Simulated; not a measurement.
## Geometry relaxation, with input and output: WH2F4

The run: geometry relaxation of WH2F4. Method and program: RHF/def2-SVP.

The input holds or restrains some coordinates. It belongs to a series of runs on one base structure; here: pulled along the bonds that form and break, towards end B. Figures and captions count atoms from 1; the log counts them from 0 in places.

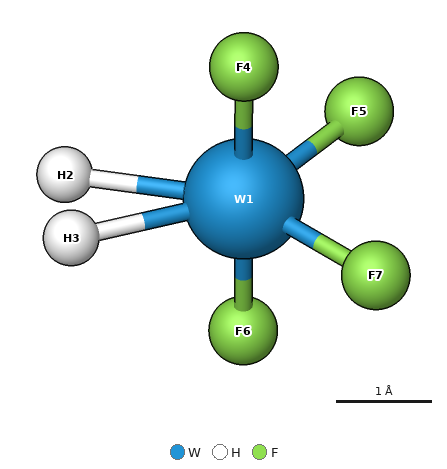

The input geometry (ball-and-stick view, seen at a tilt; atoms are numbered from 1 in the order of the input). Sticks mark near contacts.

### Input
```yaml
crystal:
  periodic: [false, false, false]
  atoms:
    - { symbol: W, position_ang: [0.0, 0.0, 0.0] }
    - { symbol: H, position_ang: [0.9528, 0.0, 1.6669] }
    - { symbol: H, position_ang: [1.6669, 0.0, 0.9528] }
    - { symbol: F, position_ang: [0.0, 1.85, 0.0] }
    - { symbol: F, position_ang: [-1.85, 0.0, 0.0] }
    - { symbol: F, position_ang: [0.0, -1.85, 0.0] }
    - { symbol: F, position_ang: [0.0, 0.0, -1.85] }
basis:
  gaussian: { orbitals: def2-SVP }
hamiltonian:
  xc: hf
relax:
  f_tol: 0.15
  max_steps: 25
  restrain:
    - { distance: [1, 2], at: 0.66, k: 30.0 }
    - { distance: [0, 1], at: 2.92, k: 30.0 }
    - { distance: [0, 2], at: 2.92, k: 30.0 }
```

Run on 1 thread of Arm Neoverse V2, 24 GiB of memory available, shared host.

Launch command:
```bash
dft run input.yaml --threads 1 --pin off --max-ram 2048MiB --backend cpu --events-out ev --progress --plain --runs-dir out
```

### The program's output
```
The last accepted step is kept in [file] (removed where the run ends without a failure and the disk answers)
Engine: dft, aarch64-unknown-linux-gnu
Functional definition: HF
  exchange = exact_x
  correlation = 0
1015 factors; integrals over basis functions are off by at most 2.9e-4 eV
mean field evaluation 1: about -12642.6801 eV, gradient 6.6e1 eV
mean field evaluation 2: about -12642.8994 eV, gradient 6.6e1 eV
mean field evaluation 4: about -12651.6825 eV, gradient 3.6e0 eV
mean field evaluation 8: about -12651.8156 eV, gradient 9.1e-1 eV
mean field evaluation 16: about -12651.8221 eV, gradient 7.9e-6 eV
mean field evaluation 32: about -12651.7559 eV, gradient 5.3e-1 eV
mean field evaluation 64: about -12650.3295 eV, gradient 1.1e1 eV
mean field evaluation 96: about -12650.1709 eV, gradient 1.5e0 eV
mean field evaluation 128: about -12651.7723 eV, gradient 2.0e0 eV
mean field evaluation 160: about -12651.3527 eV, gradient 2.0e0 eV
mean field -12651.82211460 eV, -464.9458869986 hartree, gradient 7.8e-6 eV, S^2 0.000000; 3 other end points of the search recorded, 0 dependent functions left out
the calculation of the forces begins
reference -12651.82211460 eV, -464.9458869986 hartree; 26, 26 occupied and 72, 72 virtual orbitals, 1015 factors
relax step   1: F+E_penalty+E_count = -12651.82211460 eV  Δ(F+E_penalty+E_count) = +0.000e0 eV  max|allowed force component| = 2.863e0 eV/Å  E_restraint = 31.83660278 eV  max|allowed force component, restraints' pulls added| = 3.807e1 eV/Å  Δτ_max = 0.0000 Å  (276 SCF iters, accepted)
  distance H 1 - H 2 = 1.0099 Å
  distance W 0 - H 1 = 1.9200 Å
  distance W 0 - H 2 = 1.9200 Å
these checks for a lower state are left out or cut short: starts, cluster_reference, orbital_swaps, neighbouring_geometries, increment
1015 factors; integrals over basis functions are off by at most 2.2e-4 eV
mean field evaluation 192: about -12650.4493 eV, gradient 1.9e0 eV
mean field evaluation 224: about -12651.4637 eV, gradient 3.8e-1 eV
mean field -12652.00077842 eV, -464.9524527728 hartree, gradient 6.7e-7 eV, S^2 0.000000; 3 other end points of the search recorded, 0 dependent functions left out
[... from here on the field's lines of each further geometry are left out, up to the last ...]
relax step   2: F+E_penalty+E_count = -12652.00077842 eV  Δ(F+E_penalty+E_count) = -1.787e-1 eV  max|allowed force component| = 6.480e0 eV/Å  E_restraint = 15.90615655 eV  max|allowed force component, restraints' pulls added| = 2.536e1 eV/Å  Δτ_max = 0.1953 Å  (261 SCF iters, accepted)
relax step   3: F+E_penalty+E_count = -12652.35822077 eV  Δ(F+E_penalty+E_count) = -3.574e-1 eV  max|allowed force component| = 7.882e0 eV/Å  E_restraint = 9.55281695 eV  max|allowed force component, restraints' pulls added| = 1.804e1 eV/Å  Δτ_max = 0.0975 Å  (65 SCF iters, accepted)
relax step   4: F+E_penalty+E_count = -12653.56894703 eV  Δ(F+E_penalty+E_count) = -1.211e0 eV  max|allowed force component| = 6.075e0 eV/Å  E_restraint = 2.78473154 eV  max|allowed force component, restraints' pulls added| = 9.476e0 eV/Å  Δτ_max = 0.1461 Å  (70 SCF iters, accepted)
relax step   5: F+E_penalty+E_count = -12654.92269746 eV  Δ(F+E_penalty+E_count) = -1.354e0 eV  max|allowed force component| = 1.811e0 eV/Å  E_restraint = 0.03167903 eV  max|allowed force component, restraints' pulls added| = 1.606e0 eV/Å  Δτ_max = 0.1945 Å  (63 SCF iters, accepted)
relax step   6: F+E_penalty+E_count = -12655.31703070 eV  Δ(F+E_penalty+E_count) = -3.943e-1 eV  max|allowed force component| = 1.584e0 eV/Å  E_restraint = 0.06905473 eV  max|allowed force component, restraints' pulls added| = 1.209e0 eV/Å  Δτ_max = 0.1966 Å  (67 SCF iters, accepted)
relax step   7: F+E_penalty+E_count = -12655.38498538 eV  Δ(F+E_penalty+E_count) = -6.795e-2 eV  max|allowed force component| = 1.412e0 eV/Å  E_restraint = 0.05214218 eV  max|allowed force component, restraints' pulls added| = 5.841e-1 eV/Å  Δτ_max = 0.1343 Å  (60 SCF iters, accepted)
relax step   8: F+E_penalty+E_count = -12655.40680160 eV  Δ(F+E_penalty+E_count) = -2.182e-2 eV  max|allowed force component| = 1.290e0 eV/Å  E_restraint = 0.04078627 eV  max|allowed force component, restraints' pulls added| = 5.764e-1 eV/Å  Δτ_max = 0.1686 Å  (68 SCF iters, accepted)
relax step   9: F+E_penalty+E_count = -12655.42084756 eV  Δ(F+E_penalty+E_count) = -1.405e-2 eV  max|allowed force component| = 1.175e0 eV/Å  E_restraint = 0.04171910 eV  max|allowed force component, restraints' pulls added| = 1.743e-1 eV/Å  Δτ_max = 0.0545 Å  (67 SCF iters, accepted)
the calculation of the forces begins
reference -12655.41985543 eV, -465.0781015354 hartree; 26, 26 occupied and 72, 72 virtual orbitals, 1015 factors
relax step  10: F+E_penalty+E_count = -12655.41985543 eV  Δ(F+E_penalty+E_count) = +9.921e-4 eV  max|allowed force component| = 1.242e0 eV/Å  E_restraint = 0.03951543 eV  max|allowed force component, restraints' pulls added| = 2.945e-2 eV/Å  Δτ_max = 0.0125 Å  (67 SCF iters, accepted)
  distance H 1 - H 2 = 0.7096 Å
  distance W 0 - H 1 = 2.9293 Å
  distance W 0 - H 2 = 2.9293 Å
1015 factors; integrals over basis functions are off by at most 2.5e-4 eV
mean field evaluation 352: about -12655.4199 eV, gradient 1.8e-5 eV
```

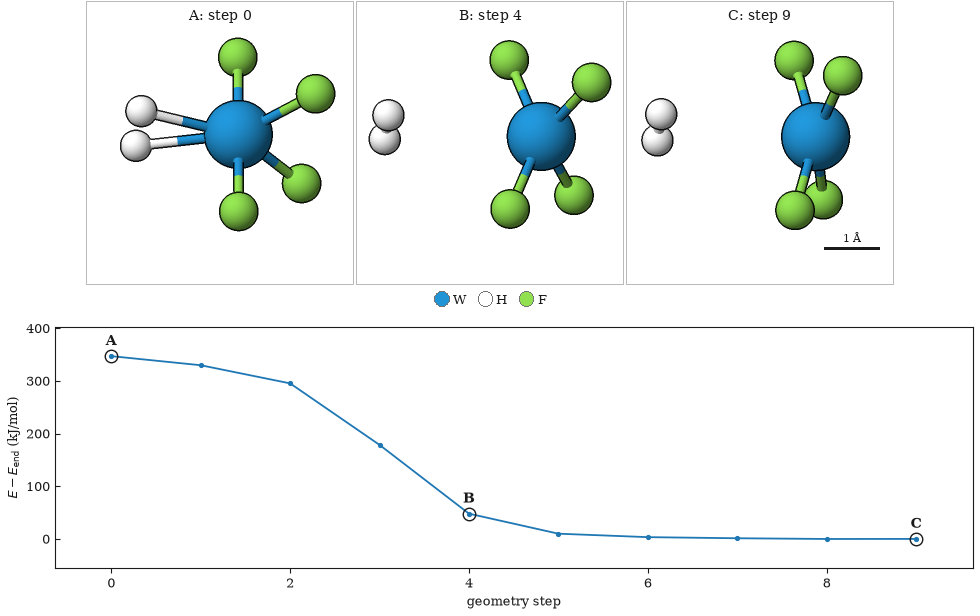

Frames of the restrained relaxation (ball-and-stick view, seen at a tilt) above the curves, on which the letters mark them (the first geometry is step 0 here and step 1 in the log).

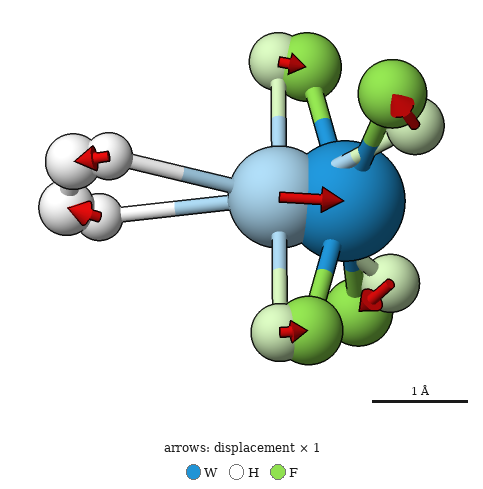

Start (faint) and end (solid) with the displacements as red arrows, at true length (ball-and-stick view, seen at a tilt). The two geometries are laid on each other by the best rigid fit. The largest move after the best rigid fit is that of W1, 0.69 Å. By element the largest moves are W 0.69 Å, F 0.58 Å, H 0.39 Å. Among the contacts that change: W1–H2 1.920 → 2.929 Å, H2–H3 1.010 → 0.710 Å, W1–F4 1.850 → 1.839 Å. New bonds form: H2–H3 (1.01 → 0.71 Å). Bonds break: W1–H2 (1.92 → 2.93 Å), W1–H3 (1.92 → 2.93 Å). Among the angles that change: F5–W1–F7 90.0° → 159.8°, F4–W1–F6 180.0° → 155.4°, F4–W1–F5 90.0° → 92.1°. After 9 geometry steps the energy has fallen by 347.1 kJ/mol. The largest force component goes from 2.9 to 1.2 eV/Å. (Atoms are counted from 1 in the order of the input.)

```
mean field -12655.41985543 eV, -465.0781015354 hartree, gradient 1.8e-5 eV, S^2 0.000000; 1 other end points of the search recorded, 0 dependent functions left out
the calculation of the forces begins
reference -12655.41985543 eV, -465.0781015354 hartree; 26, 26 occupied and 72, 72 virtual orbitals, 1015 factors
Total energy: -12655.41985543 eV, -465.0781015354 hartree
Atom 0 at    -0.491414    -0.000000    -0.491414 Å, force    -0.391039    -0.000000    -0.391039 eV/Å
Atom 1 at     1.314261    -0.022618     1.815020 Å, force    -0.851866    -0.098130     1.242392 eV/Å
Atom 2 at     1.815020     0.022618     1.314261 Å, force     1.242392     0.098130    -0.851866 eV/Å
Atom 3 at    -0.212560     1.796406    -0.215739 Å, force    -0.001963    -0.001871    -0.003435 eV/Å
Atom 4 at    -2.001701     0.002204     0.561833 Å, force     0.029446    -0.000389    -0.023534 eV/Å
Atom 5 at    -0.215739    -1.796406    -0.212560 Å, force    -0.003435     0.001871    -0.001963 eV/Å
Atom 6 at     0.561833    -0.002204    -2.001701 Å, force    -0.023534     0.000389     0.029446 eV/Å
Dipole moment:     0.026943     0.000000     0.026943 e Å
```

### Trajectory as extended XYZ (Å, eV, eV/Å), 10 frames, from step=1 to step=10
```
7
Properties=species:S:1:pos:R:3:forces:R:3 step=1 energy=-12651.82212
W     0.0000    0.0000    0.0000    2.8635   0.0000   2.8635
H     0.9528    0.0000    1.6669   -1.2496   0.0000  -1.0781
H     1.6669    0.0000    0.9528   -1.0781   0.0000  -1.2496
F     0.0000    1.8500    0.0000    0.3604  -0.8934   0.3604
F    -1.8500    0.0000    0.0000   -2.5344   0.0000   1.2779
F     0.0000   -1.8500    0.0000    0.3604   0.8934   0.3604
F     0.0000    0.0000   -1.8500    1.2779   0.0000  -2.5344
7
Properties=species:S:1:pos:R:3:forces:R:3 step=2 energy=-12652.00078
W    -0.1381    0.0000   -0.1381    3.4615   0.0000   3.4615
H     1.0567    0.0000    1.7379    4.0398   0.0000  -2.3411
H     1.7379    0.0000    1.0567   -2.3411   0.0000   4.0398
F    -0.0006    1.8449   -0.0006    0.6488   0.0572   0.6488
F    -1.8919    0.0000    0.0063   -6.4799   0.0000   0.0221
F    -0.0006   -1.8449   -0.0006    0.6488  -0.0572   0.6488
F     0.0063    0.0000   -1.8919    0.0221   0.0000  -6.4799
7
Properties=species:S:1:pos:R:3:forces:R:3 step=3 energy=-12652.35822
W    -0.2070    0.0000   -0.2070    4.3839   0.0000   4.3839
H     1.1286    0.0000    1.7651    3.5374   0.0000  -2.0805
H     1.7651    0.0000    1.1286   -2.0805   0.0000   3.5374
F     0.0010    1.8439    0.0010    0.3781  -0.2761   0.3781
F    -1.9250    0.0000    0.0059   -7.8823   0.0000   1.2851
F     0.0010   -1.8439    0.0010    0.3781   0.2761   0.3781
F     0.0059    0.0000   -1.9250    1.2851   0.0000  -7.8823
7
Properties=species:S:1:pos:R:3:forces:R:3 step=4 energy=-12653.56895
W    -0.3103    0.0000   -0.3103    2.8255   0.0000   2.8255
H     1.2519    0.0000    1.8015    1.4330   0.0000  -0.4754
H     1.8015    0.0000    1.2519   -0.4754   0.0000   1.4330
F     0.0010    1.8362    0.0010   -0.0770  -0.9586  -0.0770
F    -2.0139    0.0000    0.0385   -6.0748   0.0000   2.4458
F     0.0010   -1.8362    0.0010   -0.0770   0.9586  -0.0770
F     0.0385    0.0000   -2.0139    2.4458   0.0000  -6.0748
7
Properties=species:S:1:pos:R:3:forces:R:3 step=5 energy=-12654.92270
W    -0.4340    0.0000   -0.4340    0.1454   0.0000   0.1454
H     1.3552    0.0000    1.8459   -1.3846   0.0000   1.8109
H     1.8459    0.0000    1.3552    1.8109   0.0000  -1.3846
F    -0.0186    1.7886   -0.0186   -0.3877  -0.9902  -0.3877
F    -2.1435    0.0000    0.1835   -0.9841   0.0000   1.1880
F    -0.0186   -1.7886   -0.0186   -0.3877   0.9902  -0.3877
F     0.1835    0.0000   -2.1435    1.1880   0.0000  -0.9841
7
Properties=species:S:1:pos:R:3:forces:R:3 step=6 energy=-12655.31703
W    -0.4876    0.0000   -0.4876   -0.4329   0.0000  -0.4329
H     1.3427    0.0000    1.8374   -1.2371   0.0000   1.5836
H     1.8374    0.0000    1.3427    1.5836   0.0000  -1.2371
F    -0.0875    1.7612   -0.0875   -0.2245  -0.2261  -0.2245
F    -2.1273    0.0000    0.3794    0.4981   0.0000   0.0373
F    -0.0875   -1.7612   -0.0875   -0.2245   0.2261  -0.2245
F     0.3794    0.0000   -2.1273    0.0373   0.0000   0.4981
7
Properties=species:S:1:pos:R:3:forces:R:3 step=7 energy=-12655.38499
W    -0.4681    0.0000   -0.4681   -0.6724   0.0000  -0.6724
H     1.3518    0.0000    1.8501   -1.0304   0.0000   1.4120
H     1.8501    0.0000    1.3518    1.4120   0.0000  -1.0304
F    -0.1771    1.8054   -0.1771   -0.0540  -0.4516  -0.0540
F    -2.0698    0.0000    0.4600    0.4373   0.0000  -0.0386
F    -0.1771   -1.8054   -0.1771   -0.0540   0.4516  -0.0540
F     0.4600    0.0000   -2.0698   -0.0386   0.0000   0.4373
7
Properties=species:S:1:pos:R:3:forces:R:3 step=8 energy=-12655.40680
W    -0.5167    0.0000   -0.5167   -0.0230   0.0000  -0.0230
H     1.2926   -0.0071    1.7932   -0.9238  -0.0326   1.2902
H     1.7932    0.0071    1.2926    1.2902   0.0326  -0.9238
F    -0.2113    1.7913   -0.2121   -0.0907  -0.1354  -0.0926
F    -1.9763    0.0009    0.6002   -0.1270  -0.0011  -0.0332
F    -0.2121   -1.7913   -0.2113   -0.0926   0.1354  -0.0907
F     0.6002   -0.0009   -1.9763   -0.0332   0.0011  -0.1270
7
Properties=species:S:1:pos:R:3:forces:R:3 step=9 energy=-12655.42085
W    -0.4896    0.0000   -0.4896   -0.4404   0.0000  -0.4404
H     1.3136   -0.0103    1.8166   -0.7819  -0.0416   1.1749
H     1.8166    0.0103    1.3136    1.1749   0.0416  -0.7819
F    -0.2085    1.7952   -0.2101   -0.0034  -0.0014  -0.0029
F    -2.0090    0.0009    0.5566    0.1410   0.0006  -0.0873
F    -0.2101   -1.7952   -0.2085   -0.0029   0.0014  -0.0034
F     0.5566   -0.0009   -2.0090   -0.0873  -0.0006   0.1410
7
Properties=species:S:1:pos:R:3:forces:R:3 step=10 energy=-12655.41986
W    -0.4914    0.0000   -0.4914   -0.3910   0.0000  -0.3910
H     1.3143   -0.0226    1.8150   -0.8519  -0.0981   1.2424
H     1.8150    0.0226    1.3143    1.2424   0.0981  -0.8519
F    -0.2126    1.7964   -0.2157   -0.0020  -0.0019  -0.0034
F    -2.0017    0.0022    0.5618    0.0294  -0.0004  -0.0235
F    -0.2157   -1.7964   -0.2126   -0.0034   0.0019  -0.0020
F     0.5618   -0.0022   -2.0017   -0.0235   0.0004   0.0294
```

### Key numbers

| quantity | value |
| --- | --- |
| outcome | converged under the restraints of the input |
| total energy | −12655.4199 eV |
| mean-field energy | −12655.4199 eV |
| largest force (length of the vector) at the end, held atoms and coordinates included | 1.510 eV/Å |
| wall time | 33 s |
| peak memory | 0.21 GiB |
